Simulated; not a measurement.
# Layer-resolved density of states of two layers of honeycomb SnTe

The density of states of two layers of honeycomb SnTe, projected onto the atoms of each layer (PBE, 12 × 12 k-points in the plane). Symbols along the top name the layers, the dashed line is the valence edge. The brightest or darkest 1 % of values share one colour.

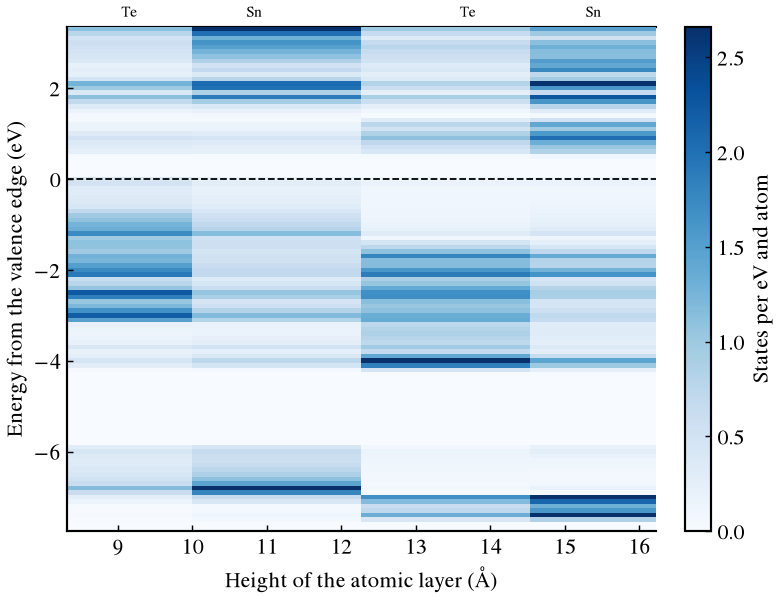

On this mesh of k-points the gap is 0.52 eV, and no layer has states in it. In the top 1 eV of the valence band the Te layer at 9.2 Å has the most states per atom (0.61 per eV), in the lowest 1 eV of the conduction band the Sn layer at 15.4 Å (0.93). Only some of the empty bands were computed, so the map stops below the last of them and may lack states near its top. Spin–orbit coupling is left out. Whether such a sheet can be made isn't tested here.

Cost of the run (SCF, bands and DOS, PBE, SnTe, 4 atoms, k-mesh 12×12×1, cutoff 420 eV): 29 s of wall time on 4 threads of Intel Xeon Platinum 8375C at 2.90GHz (Ice Lake), shared host.
